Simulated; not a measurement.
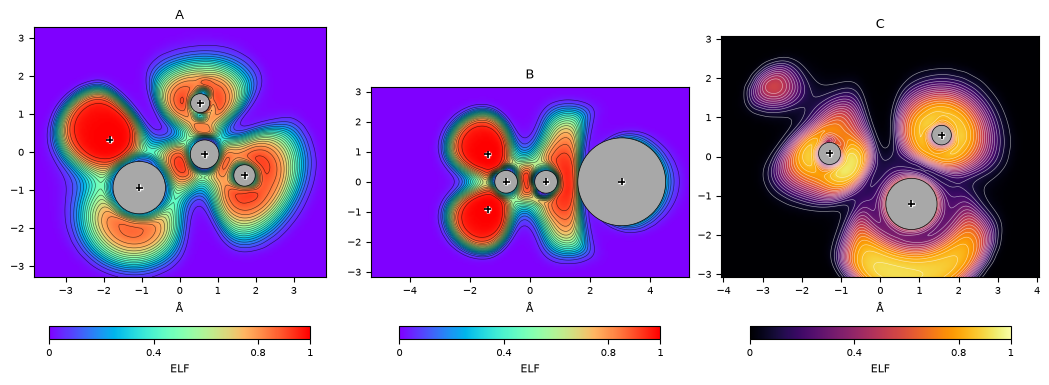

The electron localisation function of 3 systems, each on a plane through atoms (crosses mark nuclei in the plane; grey discs cover the cores).

These are results of isolated molecule in a Gaussian basis; Kohn-Sham density functional theory, functional PBE0, not measurements.

System 1: C2H2K (SMILES C=[C][K]) (doublet), the molecular plane. Geometry: B3LYP/6-31G*.

```xyz
5

C    -0.5811   -0.2131    0.3436
C     0.6509   -0.4698   -0.0810
K    -2.9159    0.2709    1.1537
H     0.9523   -0.4048   -1.1381
H     1.4718   -0.7685    0.5894
```

System 2: FHNOSn (SMILES N=[O+][Sn][F]) (charge +1), the plane of atoms F1, Sn4 and O3. Geometry: PBE0-D3(BJ)/def2-SVP; core potentials replace the inner electrons of Sn.

```yaml
atoms:
  - { symbol: F, position_ang: [-1.2616, -2.2261, 0.9482] }
  - { symbol: N, position_ang: [0.6249, -0.2486, -0.6649] }
  - { symbol: O, position_ang: [-0.0212, 0.2804, 0.1964] }
  - { symbol: Sn, position_ang: [-0.2846, -1.1335, 2.1843] }
  - { symbol: H, position_ang: [0.6186, 0.3752, -1.5150] }
```

System 3: CHFOSe (SMILES O=C(F)[SeH]), the molecular plane. Geometry: B3LYP/6-31G*.

```xyz
5

C     0.7496    1.8343   -0.2200
F     0.8112    1.4526    1.0719
O     0.1089    2.7618   -0.5906
Se    1.8162    0.6989   -1.3591
H     2.2856   -0.1734   -0.2597
```

Question: Match each panel to its system.

Answer: Panel A is system 3, CHFOSe: the plane holds C, F, O, Se and H. C–O (1.19 Å): the ELF peaks at about 0.85 between the atoms: a short, multiple covalent bond. Panel B is system 1, C2H2K: the plane holds C, K and H. C–C (1.33 Å): the ELF peaks at about 0.95 between the atoms: a short, multiple covalent bond. Panel C is system 2, FHNOSn: the plane holds F, O and Sn. Sn–F (1.92 Å): the ELF peaks at about 0.80 in the valence shell of F, 0.5 Å from its nucleus, and drops to about 0.15 between the two atoms.

Time and hardware: 3 timed runs behind this (inputs of 5 atoms) took 6.9 to 8.7 s of wall time each, on one thread of Arm Neoverse V1 or Arm Neoverse V2. Launch command: `dft run input.yaml --threads 1 --pin off --max-ram 2610MiB --events-out events.jsonl --progress --plain --runs-dir runs`. The hosts were shared, so the times are rough. The program was a development build.
